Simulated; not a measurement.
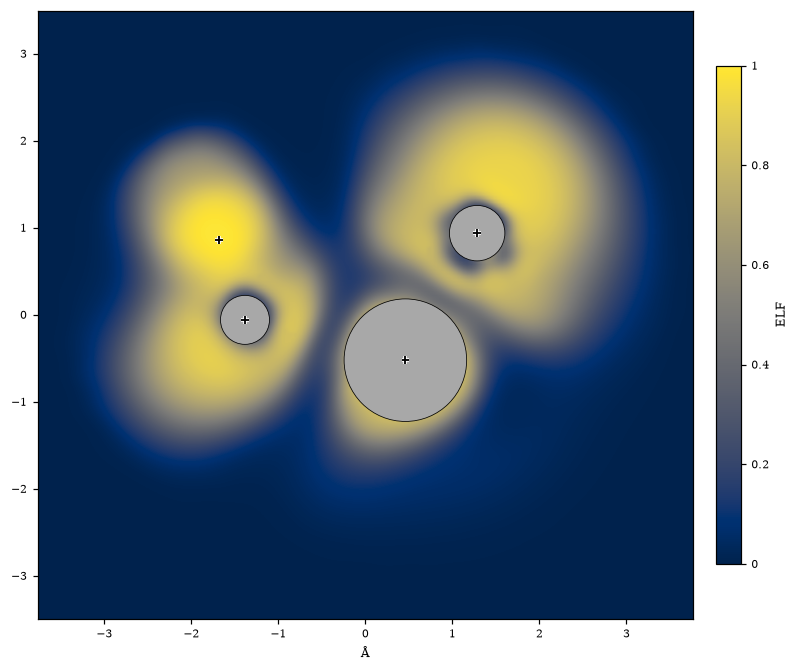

The ELF on a plane through atoms (crosses mark nuclei in the plane; grey discs cover the cores).

These are results of RKS PBE0-D4/def2-TZVP, not measurements.

Candidates:
A. H3NO3W
B. C8H11In
C. B2F4H2

Which candidate gave the map?

Answer. Candidate A: H3NO3W on the plane of atoms N2, W1 and O3, which holds W, N, O and H. W–N (1.68 Å): the ELF peaks at about 0.80 in the valence shell of N, 0.6 Å from its nucleus, and is about 0.40 at the midpoint. W–O (1.90 Å): the ELF peaks at about 0.85 in the valence shell of O, 0.6 Å from its nucleus, and drops to about 0.25 between the two atoms.

Cost: 3 timed runs behind this (PBE0-D4/def2-TZVP single point; inputs of 8 to 20 atoms) took 1.6 to 11 s of wall time each, on 4 threads of Arm Neoverse V2. The hosts were shared, so the times are rough. The program was a development build.
